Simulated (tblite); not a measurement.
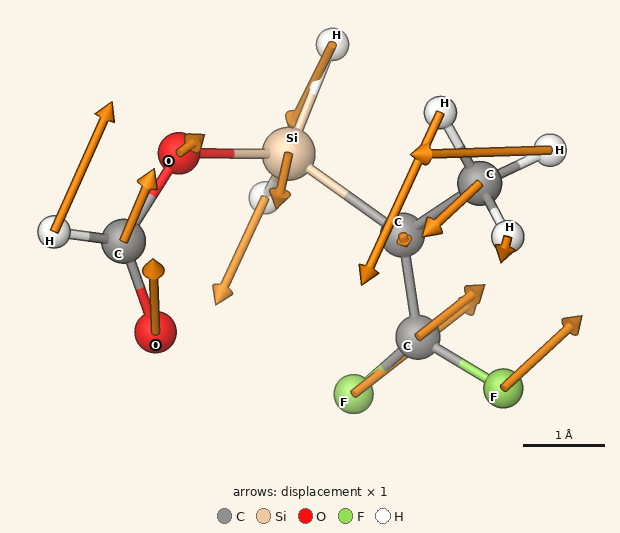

This is a relaxation of C4H6F2O2Si. The starting structure is drawn; orange arrows show the displacements, at their true length. The two geometries are superimposed by the best rigid fit.

Style: ball-and-stick. Shown at a tilt.

Theory: tblite, GFN2-xTB geometry optimisation, gas phase. 

What did the optimiser do to the structure, and how much energy did it gain?

The atom that moves furthest after the best rigid fit is an H atom (2.42 Å). By element the largest moves are H 2.42 Å, F 2.27 Å, O 1.43 Å, C 1.22 Å, Si 0.79 Å. Some distances before and after: C–O 1.258 → 1.193 Å, C–O 1.373 → 1.311 Å, C–H 1.137 → 1.089 Å, C–Si 1.853 → 1.890 Å. Among the angles between lasting bonds that change: O–Si–H 112.5° → 98.0°, O–C–H 121.0° → 110.8°, H–Si–H 105.9° → 115.8°. Among other motions, groups turn about C–Si by about 100°, C–C by about 35°. Over 177 geometry steps the energy falls by 19.7 kcal/mol. Cost: 4.2 s on 1 thread of Intel(R) Xeon(R) Processor @ 2.50GHz (shared host).
